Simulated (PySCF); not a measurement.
# Run report: C$_{3}$H$_{12}$GeP$_{2}$, excited-state calculation

- system: C$_{3}$H$_{12}$GeP$_{2}$, SMILES CC[CH2][GeH]([PH2])[PH2]
- method: TDDFT PBE0/def2-SVP, vertical, gas phase, core orbitals frozen in the response (PySCF 2.14.0)

The geometry comes from this level: GFN2-xTB. It belongs to a series of runs on one base structure; here: PBE0/def2-SVP; 25 states.

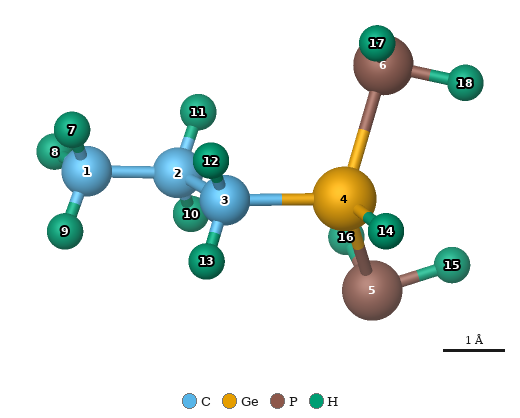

Fig. 1: The input geometry (ball-and-stick view, seen at a tilt; atoms are numbered from 1 in the order of the input). Sticks mark near contacts.

Input:
```
{"job": {"kind": "uv", "xc": "PBE0", "basis": "def2-SVP", "nstates": 25, "ntriplets": 5, "tda": false}, "charge": 0, "multiplicity": 1}
C     -2.771191    -0.401223    -0.087713
C     -1.275984    -0.225731    -0.319091
C     -0.489807    -0.219526     0.984300
Ge     1.460915     0.056667     0.642924
P      2.244056    -1.724976    -0.630159
P      1.747150     2.161798    -0.346609
H     -3.159073     0.408856     0.526680
H     -3.307318    -0.404091    -1.034136
H     -2.968162    -1.341780     0.422747
H     -0.911535    -1.039639    -0.954052
H     -1.098544     0.714571    -0.851477
H     -0.862484     0.571042     1.637377
H     -0.630288    -1.165968     1.507278
H      2.171649    -0.019281     2.010166
H      3.475524    -1.128588    -0.859243
H      1.718983    -1.198527    -1.799636
H      1.526328     2.813705     0.856976
H      3.121021     2.149010    -0.144646
```

The first line tells a small driver script what to run in PySCF; the rest is the geometry in Å.

Hardware: 1 CPU thread, shared host.

Run as:
```bash
OMP_NUM_THREADS=1 python <driver script> task.json out
```

What the program printed:
```
coarse grid: 65448 points
cycle   1  E = -2879.9837088689  dE = -4.464e-01  |g| = 4.827e-01  |ddm| = 3.964e+00
cycle   2  E = -2879.9608949095  dE =  2.281e-02  |g| = 5.902e-01  |ddm| = 1.029e+00
cycle   3  E = -2880.0311606320  dE = -7.027e-02  |g| = 3.649e-02  |ddm| = 5.959e-01
cycle   4  E = -2880.0315071530  dE = -3.465e-04  |g| = 1.673e-02  |ddm| = 7.149e-02
cycle   5  E = -2880.0315879960  dE = -8.084e-05  |g| = 3.931e-03  |ddm| = 2.219e-02
cycle   6  E = -2880.0315919165  dE = -3.921e-06  |g| = 9.297e-04  |ddm| = 5.243e-03
final grid: 134984 points
cycle   7  E = -2880.0316629746  dE =  6.562e-08  |g| = 1.163e-03  |ddm| = 3.337e-03
cycle   8  E = -2880.0316627077  dE =  2.670e-07  |g| = 1.563e-03  |ddm| = 3.425e-03
cycle   9  E = -2880.0316633796  dE = -6.720e-07  |g| = 1.022e-04  |ddm| = 1.893e-03
cycle  10  E = -2880.0316633817  dE = -2.071e-09  |g| = 8.940e-06  |ddm| = 1.101e-04
cycle  11  E = -2880.0316633817  dE = -1.091e-11  |g| = 3.634e-06  |ddm| = 1.324e-05
```

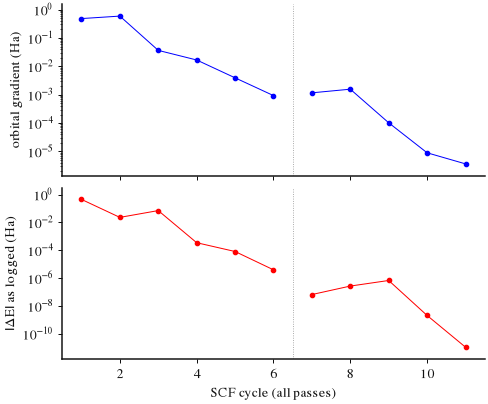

Fig. 2: Convergence of the self-consistent field: orbital gradient and size of the energy change against the SCF cycle. The dotted line marks the change from a coarse to the final integration grid. The first 6 cycles use a coarse grid, the final grid takes over at cycle 7, and the field converges after 11 cycles in all.

```
converged SCF energy = -2880.0316633817

Static polarisability (au): isotropic 109.354, principal 93.023 115.273 119.765

Singlet excitations
state   eV       nm        f      main configurations
  1   6.3692    194.7   0.14351   H->L 0.76, H->L+1 0.08
  2   6.7495    183.7   0.03584   H-1->L 0.52, H->L+1 0.24, H->L+2 0.12
  3   6.8316    181.5   0.12674   H->L+1 0.57, H-1->L 0.15, H->L 0.13
  4   6.9225    179.1   0.01264   H->L+2 0.54, H-2->L 0.18, H-1->L+1 0.12
  5   7.0601    175.6   0.01239   H-2->L 0.71, H-1->L 0.10
  6   7.2425    171.2   0.03013   H-1->L+1 0.38, H->L+2 0.20, H->L+3 0.19
  7   7.4107    167.3   0.01677   H->L+3 0.58, H-1->L+1 0.25, H->L+5 0.09
  8   7.5199    164.9   0.12499   H-1->L+2 0.55, H->L+4 0.19
  9   7.6919    161.2   0.03733   H->L+4 0.36, H->L+5 0.23, H-2->L+1 0.14
 10   7.7624    159.7   0.02879   H->L+5 0.59, H->L+4 0.15, H-1->L+2 0.08
 11   7.8183    158.6   0.00726   H-1->L+3 0.31, H-2->L+2 0.31, H-2->L+1 0.24
 12   7.8681    157.6   0.08664   H-2->L+1 0.34, H-1->L+3 0.23, H-3->L 0.21
 13   7.8899    157.1   0.04701   H-2->L+2 0.36, H-3->L 0.23, H-2->L+1 0.17
 14   8.0046    154.9   0.12796   H->L+6 0.26, H-3->L 0.24, H-2->L+2 0.19
 15   8.1103    152.9   0.00761   H-1->L+4 0.80
 16   8.1465    152.2   0.12678   H->L+6 0.33, H-1->L+5 0.18, H-3->L 0.14
 17   8.2272    150.7   0.00903   H-1->L+5 0.54, H->L+6 0.18
 18   8.3296    148.8   0.01592   H-2->L+3 0.81
 19   8.4964    145.9   0.01930   H-2->L+4 0.36, H-5->L 0.17, H-2->L+5 0.13
 20   8.5431    145.1   0.01380   H->L+7 0.31, H-1->L+6 0.25, H-4->L 0.14
 21   8.5583    144.9   0.03373   H-1->L+6 0.34, H->L+7 0.24, H-4->L 0.09
 22   8.5901    144.3   0.00558   H-4->L 0.56, H-5->L 0.27
 23   8.6641    143.1   0.20559   H-2->L+4 0.21, H-5->L 0.17, H-1->L+6 0.14
 24   8.7410    141.8   0.16031   H-2->L+5 0.65
 25   8.7692    141.4   0.00863   H-3->L+1 0.64, H-2->L+6 0.14

Triplet excitations (Tamm-Dancoff, eV): 5.1594 5.5723 5.9614 6.0323 6.5820
```

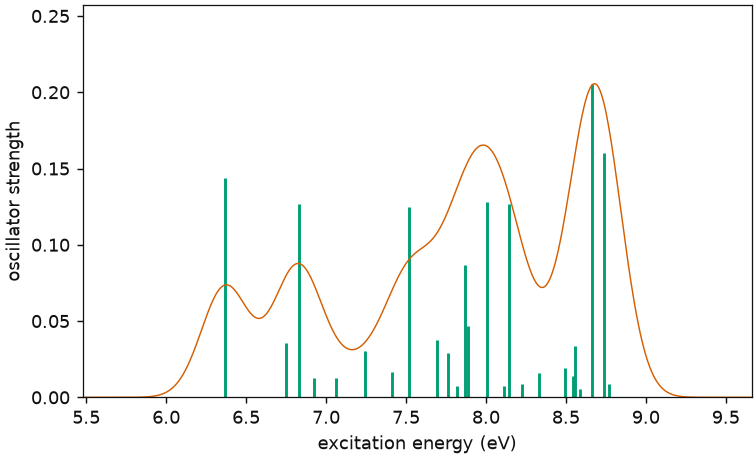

Fig. 3: Computed excitations as sticks (degenerate states added up, dark ones marked on the axis), with a Gaussian envelope of 0.35 eV full width at half maximum, scaled to the tallest. Of the 25 states the lowest lies at 6.37 eV (f = 0.144); the strongest line is at 8.66 eV, or 143 nm (f = 0.206).

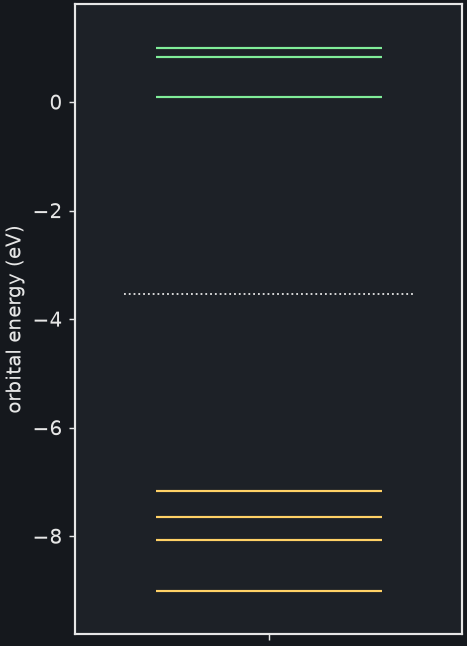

Fig. 4: Orbital energies near the frontier; the dotted line parts filled from empty levels, and levels within 0.02 eV of each other stand side by side. Highest filled −7.17 eV, lowest empty 0.09 eV, 7.26 eV apart.

Results in brief:

```csv
quantity,value
outcome,converged
total energy,−2880.031663 hartree
HOMO,−7.17 eV
LUMO,0.09 eV
dipole moment,0.68 D
mean polarisability,109.35 a.u.
lowest singlet excitation,6.37 eV
wall time,39 s
peak memory,0.89 GiB
```

Settings noted for this run: PBE0/def2-SVP; 25 states. Spin–orbit coupling is left out, which matters for the heavy atoms.

Hardware: one thread of Intel Xeon 6975P-C. The machine was shared with other jobs.
